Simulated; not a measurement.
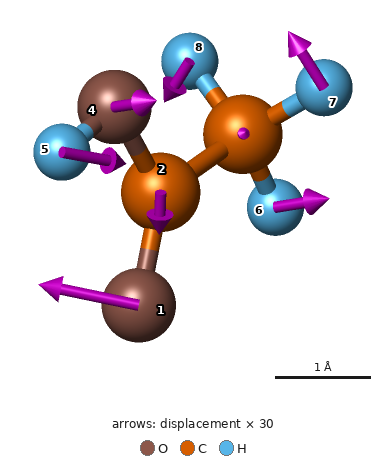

A relaxation of C2H4O2. The starting structure is drawn; purple arrows show the displacements, 30 times their true length. The two geometries are superimposed by the best rigid fit.

The picture is a ball-and-stick view, seen from a free direction.

It is one of the separated products of a reaction.

Computed with an electronic-structure code, RKS PBE0-D4/def2-TZVP. Set-up: force threshold 0.005 eV/Å; at most 200 steps.

### Describe the change and its energy.

The largest move after the best rigid fit is that of an O atom, 0.036 Å. Largest moves by element: O 0.036 Å, H 0.029 Å, C 0.017 Å. Some distances before and after: H–O 0.991 → 0.967 Å, C–O 1.325 → 1.346 Å, C–O 1.214 → 1.200 Å. Among the angles between lasting bonds that change: O–C–C 123.9° → 126.0°. After 9 geometry steps the energy has fallen by 0.74 kcal/mol. The largest force component goes from 1.5 to 0.0018 eV/Å. The forces were under the threshold at step 6, but the run went on from there. Cost: 4.9 s on 4 threads of AMD EPYC 9R45 96-Core (shared host).
